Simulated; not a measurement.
WH7OF: nudged elastic band

System: WH7OF.
Method: RHF/def2-SVP.

It belongs to a series of runs on one base structure; here: band between the two ends. Figures and captions count atoms from 1; the log counts them from 0 in places.

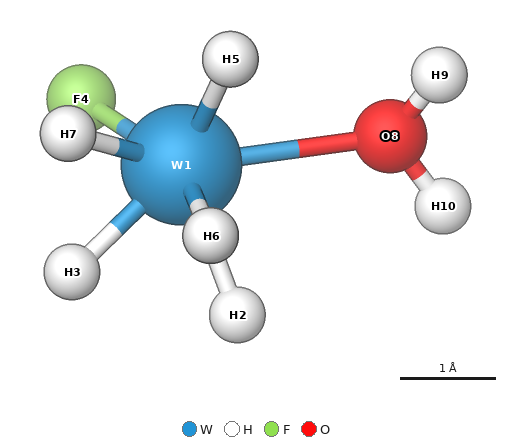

Fig. 1: The structure as given in the input (ball-and-stick view, seen at a tilt; atoms are numbered from 1 in the order of the input). Sticks mark near contacts. Bond lengths as drawn: F–W 1.91 Å, H–O 0.95 Å, H–W 1.65 to 1.70 Å and O–W 2.27 Å.

## Input file
```yaml
crystal:
  periodic: [false, false, false]
  atoms:
    - { symbol: W, position_ang: [0.392912, 0.333832, -0.161047] }
    - { symbol: H, position_ang: [1.517425, -0.778911, 0.45067] }
    - { symbol: H, position_ang: [0.437271, -1.051373, -1.063407] }
    - { symbol: F, position_ang: [0.949017, 1.384192, -1.652175] }
    - { symbol: H, position_ang: [-1.03981, 0.806557, 0.614099] }
    - { symbol: H, position_ang: [-0.359055, -0.963002, 0.645756] }
    - { symbol: H, position_ang: [-0.946633, -0.19332, -0.975228] }
    - { symbol: O, position_ang: [1.120119, 1.309279, 1.754452] }
    - { symbol: H, position_ang: [0.511866, 1.735876, 2.344541] }
    - { symbol: H, position_ang: [1.823386, 0.92307, 2.26074] }
basis:
  gaussian: { orbitals: def2-SVP }
hamiltonian:
  xc: hf
neb:
  order_check: false
  images: 5
  f_tol: 0.05
  max_iterations: 60
  final_atoms:
    - { symbol: W, position_ang: [-0.14106215, 0.76039252, -0.36452568] }
    - { symbol: H, position_ang: [1.41047187, -1.21400966, 3.26369829] }
    - { symbol: H, position_ang: [1.16347236, -0.21314345, -0.6782599] }
    - { symbol: F, position_ang: [-1.12952774, 1.93254942, -1.45900526] }
    - { symbol: H, position_ang: [-1.19657298, 0.32209515, 0.87341041] }
    - { symbol: H, position_ang: [-0.37191191, -0.87521673, -0.11505452] }
    - { symbol: H, position_ang: [-0.17919247, -0.11705514, -1.77585952] }
    - { symbol: O, position_ang: [1.20574562, 1.72144088, 0.51404925] }
    - { symbol: H, position_ang: [2.14857109, 1.67677633, 0.54546488] }
    - { symbol: H, position_ang: [1.49650433, -0.48762932, 3.41448303] }
  initial_path:
    images:
      - { positions_ang: [[0.392912, 0.333832, -0.161047], [1.517425, -0.778911, 0.45067], [0.437271, -1.051373, -1.063407], [0.949017, 1.384192, -1.652175], [-1.03981, 0.806557, 0.614099], [-0.359055, -0.963002, 0.645756], [-0.946633, -0.19332, -0.975228], [1.120119, 1.309279, 1.754452], [0.511866, 1.735876, 2.344541], [1.823386, 0.92307, 2.26074]] }
      - { positions_ang: [[0.21578454, 0.25253409, -0.06770269], [1.08831724, -0.43162548, 1.0166294], [0.79288099, -0.81710288, -0.75624751], [0.73284615, 1.54683218, -1.13900057], [-1.28688724, 0.71385106, 0.53603278], [-0.42156944, -1.16433537, 0.54195277], [-0.77932984, -0.14681886, -1.17262322], [1.33241092, 1.28983499, 1.30169135], [1.15511747, 1.38145316, 1.85032883], [1.57692721, 0.8815771, 2.10733985]] }
      - { positions_ang: [[0.03865708, 0.17123619, 0.02564161], [0.65920948, -0.08433995, 1.58258881], [1.14849098, -0.58283276, -0.44908801], [0.51667529, 1.70947236, -0.62582615], [-1.53396448, 0.62114513, 0.45796657], [-0.48408387, -1.36566875, 0.43814955], [-0.61202668, -0.10031772, -1.37001844], [1.54470285, 1.27039098, 0.8489307], [1.79836893, 1.02703031, 1.35611666], [1.33046842, 0.8400842, 1.9539397]] }
      - { positions_ang: [[-0.13847038, 0.08993828, 0.11898592], [0.23010172, 0.26294557, 2.14854821], [1.50410096, -0.34856264, -0.14192852], [0.30050444, 1.87211254, -0.11265172], [-1.78104171, 0.52843919, 0.37990035], [-0.54659831, -1.56700212, 0.33434632], [-0.44472351, -0.05381658, -1.56741366], [1.75699477, 1.25094697, 0.39617005], [2.4416204, 0.67260747, 0.86190449], [1.08400963, 0.7985913, 1.80053955]] }
      - { positions_ang: [[-0.1393343, 0.31342302, -0.04218461], [0.62355843, -0.22937284, 2.5202649], [1.39055809, -0.30342291, -0.32070564], [-0.17617296, 1.89225817, -0.56143623], [-1.5862188, 0.45965785, 0.54440371], [-0.48836951, -1.33640699, 0.18454604], [-0.35621317, -0.0748961, -1.63689562], [1.57324505, 1.40777828, 0.43546312], [2.34393729, 1.00733042, 0.75642462], [1.22150786, 0.3698511, 2.33852071]] }
      - { positions_ang: [[-0.14019822, 0.53690777, -0.20335514], [1.01701515, -0.72169125, 2.8919816], [1.27701523, -0.25828318, -0.49948277], [-0.65285035, 1.91240379, -1.01022074], [-1.39139589, 0.3908765, 0.70890706], [-0.43014071, -1.10581186, 0.03474576], [-0.26770282, -0.09597562, -1.70637757], [1.38949533, 1.56460958, 0.47475618], [2.24625419, 1.34205338, 0.65094475], [1.35900609, -0.05888911, 2.87650187]] }
      - { positions_ang: [[-0.14106215, 0.76039252, -0.36452568], [1.41047187, -1.21400966, 3.26369829], [1.16347236, -0.21314345, -0.6782599], [-1.12952774, 1.93254942, -1.45900526], [-1.19657298, 0.32209515, 0.87341041], [-0.37191191, -0.87521673, -0.11505452], [-0.17919247, -0.11705514, -1.77585952], [1.20574562, 1.72144088, 0.51404925], [2.14857109, 1.67677633, 0.54546488], [1.49650433, -0.48762932, 3.41448303]] }
```

Run on 1 thread of Arm Neoverse V1, 24 GiB of memory available, shared host.

Command:
```bash
dft run input.yaml --threads 1 --pin off --max-ram 2048MiB --backend cpu --events-out ev --progress --plain --runs-dir out
```

## Log
```
Engine: dft, aarch64-unknown-linux-gnu
Functional definition: HF
  exchange = exact_x
  correlation = 0
1017 factors; integrals over basis functions are off by at most 3.4e-4 eV
mean field evaluation 1: about -6650.7744 eV, gradient 3.8e1 eV
mean field evaluation 2: about -6650.9722 eV, gradient 3.8e1 eV
mean field evaluation 4: about -6653.9595 eV, gradient 4.5e0 eV
mean field evaluation 8: about -6654.0286 eV, gradient 1.4e-1 eV
mean field -6654.02873688 eV, -244.5310458176 hartree, gradient 3.9e-5 eV, S^2 0.000000; 0 other end points of the search recorded, 0 dependent functions left out
the calculation of the forces begins
reference -6654.02873688 eV, -244.5310458176 hartree; 19, 19 occupied and 76, 76 virtual orbitals, 1017 factors
1006 factors; integrals over basis functions are off by at most 4.6e-4 eV
mean field evaluation 16: about -6654.3240 eV, gradient 3.5e0 eV
mean field -6654.38034767 eV, -244.5439672760 hartree, gradient 1.2e-5 eV, S^2 0.000000; 0 other end points of the search recorded, 0 dependent functions left out
[... from here on the field's lines of each further geometry are left out, up to the last ...]
NEB iter   1: max|band force component| = 8.723e1 eV/Å  barrier→ = 20.1389 eV  barrier← = 20.4905 eV  Δτ_max = 0.2000 Å  (507 SCF iters)
NEB iter   2: max|band force component| = 2.006e1 eV/Å  barrier→ = 9.7514 eV  barrier← = 10.1030 eV  Δτ_max = 0.2000 Å  (256 SCF iters)
NEB iter   3: max|band force component| = 1.200e1 eV/Å  barrier→ = 6.5033 eV  barrier← = 6.8549 eV  Δτ_max = 0.2000 Å  (235 SCF iters)
NEB iter   4: max|band force component| = 4.986e0 eV/Å  barrier→ = 4.3609 eV  barrier← = 4.7125 eV  Δτ_max = 0.2000 Å  (232 SCF iters)
NEB iter   5: max|band force component| = 2.505e0 eV/Å  barrier→ = 3.2639 eV  barrier← = 3.6155 eV  Δτ_max = 0.1942 Å  (233 SCF iters)
NEB iter   6: max|band force component| = 2.223e0 eV/Å  barrier→ = 2.5549 eV  barrier← = 2.9066 eV  Δτ_max = 0.1955 Å  (220 SCF iters)
NEB iter   7: max|band force component| = 2.042e0 eV/Å  barrier→ = 2.1041 eV  barrier← = 2.4557 eV  Δτ_max = 0.1978 Å  (223 SCF iters)
NEB iter   8: max|band force component| = 1.710e0 eV/Å  barrier→ = 1.7632 eV  barrier← = 2.1148 eV  Δτ_max = 0.1997 Å  (222 SCF iters)
NEB iter   9: max|band force component| = 1.648e0 eV/Å  barrier→ = 1.4244 eV  barrier← = 1.7760 eV  Δτ_max = 0.1998 Å  (226 SCF iters)
NEB iter  10: max|band force component| = 1.653e0 eV/Å  barrier→ = 1.2988 eV  barrier← = 1.6504 eV  Δτ_max = 0.1016 Å  (223 SCF iters)
NEB iter  11: max|band force component| = 8.066e-1 eV/Å  barrier→ = 1.2594 eV  barrier← = 1.6110 eV  Δτ_max = 0.2000 Å  (220 SCF iters)
NEB iter  12: max|band force component| = 5.594e-1 eV/Å  barrier→ = 1.1105 eV  barrier← = 1.4621 eV  Δτ_max = 0.2000 Å  (220 SCF iters)
NEB iter  13: max|band force component| = 1.007e0 eV/Å  barrier→ = 0.8860 eV  barrier← = 1.2376 eV  Δτ_max = 0.1014 Å  (230 SCF iters)
NEB iter  14: max|band force component| = 1.001e0 eV/Å  barrier→ = 0.8211 eV  barrier← = 1.1727 eV  Δτ_max = 0.1014 Å  (221 SCF iters)
NEB iter  15: max|band force component| = 8.401e-1 eV/Å  barrier→ = 0.7074 eV  barrier← = 1.0590 eV  Δτ_max = 0.1027 Å  (223 SCF iters)
NEB iter  16: max|band force component| = 7.747e-1 eV/Å  barrier→ = 0.6363 eV  barrier← = 0.9879 eV  Δτ_max = 0.1005 Å  (221 SCF iters)
NEB iter  17: max|band force component| = 1.183e0 eV/Å  barrier→ = 0.5419 eV  barrier← = 0.8935 eV  Δτ_max = 0.0507 Å  (224 SCF iters)
NEB iter  18: max|band force component| = 1.074e0 eV/Å  barrier→ = 0.5555 eV  barrier← = 0.9071 eV  Δτ_max = 0.0505 Å  (228 SCF iters)
NEB iter  19: max|band force component| = 5.643e-1 eV/Å  barrier→ = 0.5567 eV  barrier← = 0.9083 eV  Δτ_max = 0.1000 Å  (224 SCF iters)
NEB iter  20: max|band force component| = 5.393e-1 eV/Å  barrier→ = 0.5416 eV  barrier← = 0.8933 eV  Δτ_max = 0.1003 Å  (224 SCF iters)
NEB iter  21: max|band force component| = 5.384e-1 eV/Å  barrier→ = 0.5018 eV  barrier← = 0.8534 eV  Δτ_max = 0.1002 Å  (225 SCF iters)
NEB iter  22: max|band force component| = 5.584e-1 eV/Å  barrier→ = 0.4663 eV  barrier← = 0.8179 eV  Δτ_max = 0.0995 Å  (223 SCF iters)
NEB iter  23: max|band force component| = 6.076e-1 eV/Å  barrier→ = 0.7298 eV  barrier← = 1.0815 eV  Δτ_max = 0.1000 Å  (223 SCF iters)
NEB iter  24: max|band force component| = 1.200e0 eV/Å  barrier→ = 0.5067 eV  barrier← = 0.8583 eV  CI = image 2  Δτ_max = 0.1014 Å  (221 SCF iters)
NEB iter  25: max|band force component| = 1.053e0 eV/Å  barrier→ = 0.6033 eV  barrier← = 0.9550 eV  CI = image 2  Δτ_max = 0.2000 Å  (219 SCF iters)
NEB iter  26: max|band force component| = 1.518e0 eV/Å  barrier→ = 0.8441 eV  barrier← = 1.1957 eV  CI = image 2  Δτ_max = 0.1963 Å  (219 SCF iters)
NEB iter  27: max|band force component| = 7.031e-1 eV/Å  barrier→ = 1.1838 eV  barrier← = 1.5354 eV  CI = image 2  Δτ_max = 0.2000 Å  (225 SCF iters)
NEB iter  28: max|band force component| = 1.614e0 eV/Å  barrier→ = 1.2071 eV  barrier← = 1.5587 eV  CI = image 2  Δτ_max = 0.0984 Å  (230 SCF iters)
NEB iter  29: max|band force component| = 6.687e-1 eV/Å  barrier→ = 1.1672 eV  barrier← = 1.5188 eV  CI = image 2  Δτ_max = 0.1980 Å  (223 SCF iters)
NEB iter  30: max|band force component| = 5.745e-1 eV/Å  barrier→ = 1.1842 eV  barrier← = 1.5359 eV  CI = image 2  Δτ_max = 0.1141 Å  (221 SCF iters)
NEB iter  31: max|band force component| = 4.164e-1 eV/Å  barrier→ = 1.1759 eV  barrier← = 1.5275 eV  CI = image 2  Δτ_max = 0.1959 Å  (224 SCF iters)
NEB iter  32: max|band force component| = 2.078e-1 eV/Å  barrier→ = 1.1728 eV  barrier← = 1.5244 eV  CI = image 2  Δτ_max = 0.0309 Å  (211 SCF iters)
NEB iter  33: max|band force component| = 9.275e-2 eV/Å  barrier→ = 1.1719 eV  barrier← = 1.5235 eV  CI = image 2  Δτ_max = 0.0530 Å  (203 SCF iters)
NEB iter  34: max|band force component| = 6.237e-2 eV/Å  barrier→ = 1.1712 eV  barrier← = 1.5228 eV  CI = image 2  Δτ_max = 0.0696 Å  (214 SCF iters)
NEB iter  35: max|band force component| = 5.223e-2 eV/Å  barrier→ = 1.1710 eV  barrier← = 1.5226 eV  CI = image 2  Δτ_max = 0.1028 Å  (213 SCF iters)
NEB iter  36: max|band force component| = 6.710e-2 eV/Å  barrier→ = 1.1709 eV  barrier← = 1.5225 eV  CI = image 2  Δτ_max = 0.0433 Å  (202 SCF iters)
NEB iter  37: max|band force component| = 5.214e-2 eV/Å  barrier→ = 1.1709 eV  barrier← = 1.5225 eV  CI = image 2  Δτ_max = 0.0516 Å  (192 SCF iters)
the calculation of the forces begins
reference -6654.27941515 eV, -244.5402580742 hartree; 19, 19 occupied and 76, 76 virtual orbitals, 1006 factors
1017 factors; integrals over basis functions are off by at most 1.7e-3 eV
mean field -6652.85782122 eV, -244.4880154608 hartree, gradient 1.7e-5 eV, S^2 0.000000; 1 other end points of the search recorded, 0 dependent functions left out
the calculation of the forces begins
reference -6652.85782122 eV, -244.4880154608 hartree; 19, 19 occupied and 76, 76 virtual orbitals, 1017 factors
NEB iter  38: max|band force component| = 4.568e-2 eV/Å  barrier→ = 1.1709 eV  barrier← = 1.5225 eV  CI = image 2  Δτ_max = 0.0000 Å  (460 SCF iters)
```

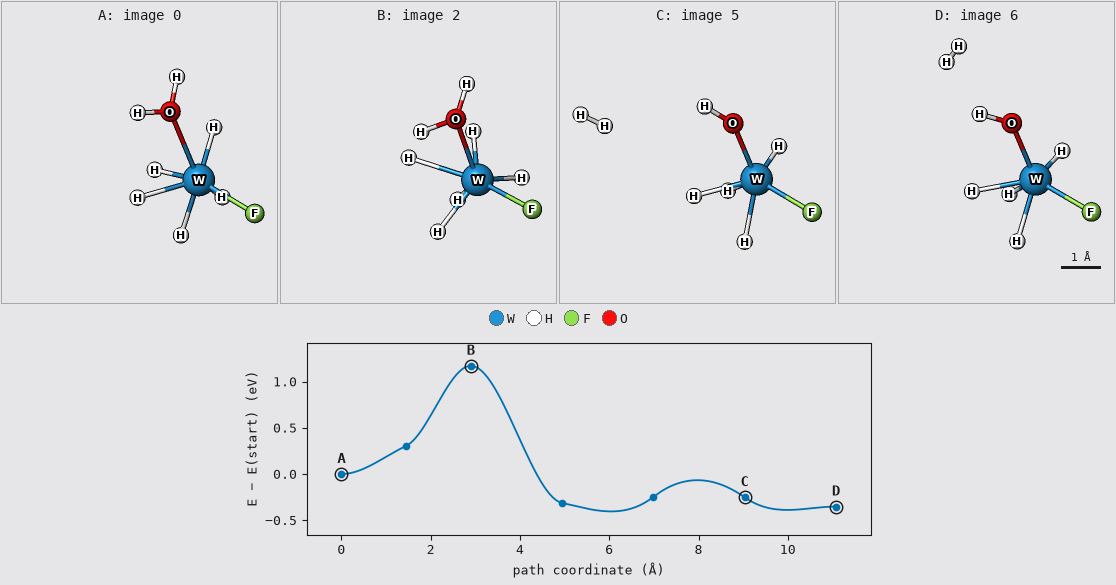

Fig. 2: Images of the last band (counted from 0; ball-and-stick, seen at a tilt) above the energy along the path; the line is a cubic interpolation that uses the forces. The highest image is number 2, 1.171 eV above the start and 1.523 eV above the end (the climbing image); the end lies 0.352 eV below the start. The path is 11.08 Å long. The band converged in 38 iterations.

```
Total energy: -6652.85782122 eV, -244.4880154608 hartree
Atom 0 at     0.391646     0.316161    -0.124219 Å, force    -0.001815     0.000058    -0.000802 eV/Å
Atom 1 at     0.884032    -0.676890     1.378758 Å, force     0.000617     0.001042    -0.000127 eV/Å
Atom 2 at     1.059230    -1.140898    -0.613250 Å, force     0.000028    -0.000417     0.000564 eV/Å
Atom 3 at     0.783629     1.326551    -1.688558 Å, force     0.000358     0.000652    -0.001255 eV/Å
Atom 4 at    -0.748126     0.424836     1.096454 Å, force     0.000383    -0.000067     0.000603 eV/Å
Atom 5 at    -0.602001    -1.016095    -0.036112 Å, force     0.000465    -0.001038    -0.000697 eV/Å
Atom 6 at    -1.180980     0.563846    -0.561289 Å, force    -0.000240     0.000393    -0.000326 eV/Å
Atom 7 at     1.467235     1.401309     1.277462 Å, force    -0.000838    -0.002023    -0.000439 eV/Å
Atom 8 at     1.103326     2.058668     1.855064 Å, force     0.000989     0.000856     0.001056 eV/Å
Atom 9 at     1.248507     0.248712     1.634091 Å, force     0.000054     0.000544     0.001422 eV/Å
Dipole moment:     0.057259     0.199595     0.577142 e Å
this run last wrote the band of iteration 38 to [file]
```

## The last band as extended XYZ (Å, eV, eV/Å)
```
10
Properties=species:S:1:pos:R:3:forces:R:3 image=0 energy=-6654.02874
W     0.3929    0.3338   -0.1610    0.0049   0.0035   0.0146
H     1.5174   -0.7789    0.4507   -0.0014   0.0018  -0.0009
H     0.4373   -1.0514   -1.0634    0.0002  -0.0041  -0.0037
F     0.9490    1.3842   -1.6522    0.0008   0.0018  -0.0047
H    -1.0398    0.8066    0.6141    0.0018  -0.0012  -0.0005
H    -0.3591   -0.9630    0.6458   -0.0010   0.0010  -0.0010
H    -0.9466   -0.1933   -0.9752   -0.0041  -0.0020  -0.0024
O     1.1201    1.3093    1.7545   -0.0043  -0.0004  -0.0131
H     0.5119    1.7359    2.3445   -0.0036   0.0031   0.0054
H     1.8234    0.9231    2.2607    0.0069  -0.0036   0.0063
10
Properties=species:S:1:pos:R:3:forces:R:3 image=1 energy=-6653.72437
W     0.3413    0.2660   -0.0956   -0.0173  -0.0167   0.0074
H     1.0529   -0.9426    0.8911    0.0278  -0.0643  -0.1116
H     0.7295   -1.0528   -1.0457   -0.1164  -0.0025  -0.0961
F     0.9471    1.5076   -1.4421    0.0432   0.0173   0.0469
H    -0.9971    0.3328    0.9510   -0.0544   0.0079  -0.0257
H    -0.5158   -1.1188    0.1475   -0.0109  -0.0102   0.0654
H    -1.0718    0.0771   -0.9692    0.0217  -0.0947  -0.0870
O     1.3393    1.4056    1.5681   -0.0026  -0.0092   0.0527
H     1.0228    2.2206    1.9384    0.0261   0.0417  -0.0009
H     1.5583    0.8106    2.2748    0.0827   0.1307   0.1489
10
Properties=species:S:1:pos:R:3:forces:R:3 image=2 energy=-6652.85782
W     0.3916    0.3162   -0.1242   -0.0018   0.0001  -0.0008
H     0.8840   -0.6769    1.3788    0.0006   0.0010  -0.0001
H     1.0592   -1.1409   -0.6132    0.0000  -0.0004   0.0006
F     0.7836    1.3266   -1.6886    0.0004   0.0007  -0.0013
H    -0.7481    0.4248    1.0965    0.0004  -0.0001   0.0006
H    -0.6020   -1.0161   -0.0361    0.0005  -0.0010  -0.0007
H    -1.1810    0.5638   -0.5613   -0.0002   0.0004  -0.0003
O     1.4672    1.4013    1.2775   -0.0008  -0.0020  -0.0004
H     1.1033    2.0587    1.8551    0.0010   0.0009   0.0011
H     1.2485    0.2487    1.6341    0.0001   0.0005   0.0014
10
Properties=species:S:1:pos:R:3:forces:R:3 image=3 energy=-6654.34097
W     0.3380    0.6452   -0.3919    0.0004   0.0126  -0.0107
H     0.9273   -1.4099    2.3339    0.0071  -0.0384   0.0535
H     0.9860   -0.8927   -0.6276    0.0082   0.0164  -0.0016
F     0.5518    1.5155   -2.0467   -0.0199   0.0118  -0.0208
H    -0.7282    0.8722    0.8583    0.0004   0.0168  -0.0113
H    -0.6525   -0.6541   -0.0403    0.0062   0.0091  -0.0030
H    -1.2524    0.8966   -0.7972   -0.0042   0.0047  -0.0170
O     1.4729    1.4708    0.8542   -0.0136   0.0157  -0.0270
H     1.3445    1.9162    1.6770    0.0032   0.0028  -0.0060
H     1.4191   -0.8534    2.3985    0.0123  -0.0516   0.0438
10
Properties=species:S:1:pos:R:3:forces:R:3 image=4 energy=-6654.27609
W     0.1777    0.8048   -0.6079    0.0845  -0.0329  -0.0369
H     1.2085   -1.7497    3.0322   -0.0040  -0.0021  -0.0015
H     1.1346   -0.5720   -0.6322    0.0475  -0.1056  -0.1221
F    -0.0160    1.5015   -2.3501    0.1815  -0.1158  -0.0824
H    -0.8398    1.0375    0.6828    0.1432  -0.0544   0.0037
H    -0.4412   -0.5500    0.1438    0.0815  -0.0528  -0.0426
H    -1.4229    0.4966   -0.9250   -0.3570   0.2375   0.2042
O     1.2980    1.9238    0.3779    0.0318  -0.0134  -0.0436
H     1.4191    2.4287    1.1630   -0.2123   0.1372   0.1193
H     1.8886   -1.8152    3.3339    0.0034   0.0023   0.0019
10
Properties=species:S:1:pos:R:3:forces:R:3 image=5 energy=-6654.27941
W    -0.1636    0.9169   -0.4782   -0.1321   0.0359   0.0580
H     1.4349   -1.5668    3.0792    0.0012  -0.0014  -0.0031
H     1.0020   -0.2394   -0.2335   -0.0529   0.1023   0.1267
F    -0.6852    1.6879   -2.1178   -0.1684   0.0952   0.0650
H    -1.4061    1.0479    0.6412   -0.1472   0.0524  -0.0206
H    -0.6278   -0.4793    0.3098   -0.0453   0.0374   0.0209
H    -0.2911   -0.4248   -1.4500    0.3508  -0.2050  -0.1698
O     1.0904    2.0291    0.3386    0.0109   0.0384   0.0330
H     1.9389    2.1103    0.7393    0.1832  -0.1564  -0.1144
H     2.1141   -1.5757    3.3899   -0.0003   0.0012   0.0043
10
Properties=species:S:1:pos:R:3:forces:R:3 image=6 energy=-6654.38035
W    -0.1411    0.7604   -0.3645    0.0002  -0.0031  -0.0042
H     1.4105   -1.2140    3.2637    0.0017  -0.0024  -0.0003
H     1.1635   -0.2131   -0.6783   -0.0018  -0.0022   0.0010
F    -1.1295    1.9325   -1.4590    0.0014   0.0000  -0.0011
H    -1.1966    0.3221    0.8734    0.0060   0.0017   0.0036
H    -0.3719   -0.8752   -0.1151   -0.0019   0.0001  -0.0011
H    -0.1792   -0.1171   -1.7759    0.0009   0.0020  -0.0018
O     1.2057    1.7214    0.5140   -0.0060   0.0046   0.0032
H     2.1486    1.6768    0.5455   -0.0001  -0.0036   0.0003
H     1.4965   -0.4876    3.4145   -0.0003   0.0029   0.0005
```

## Key numbers

```json
{"quantity": "outcome", "value": "converged"}
{"quantity": "highest image above the start", "value": "1.171 eV"}
{"quantity": "highest image above the end", "value": "1.522 eV"}
{"quantity": "wall time", "value": "6.6 min"}
{"quantity": "peak memory", "value": "0.21 GiB"}
```

## Notes

Whether the highest image is a saddle point, and of what order, was not checked.
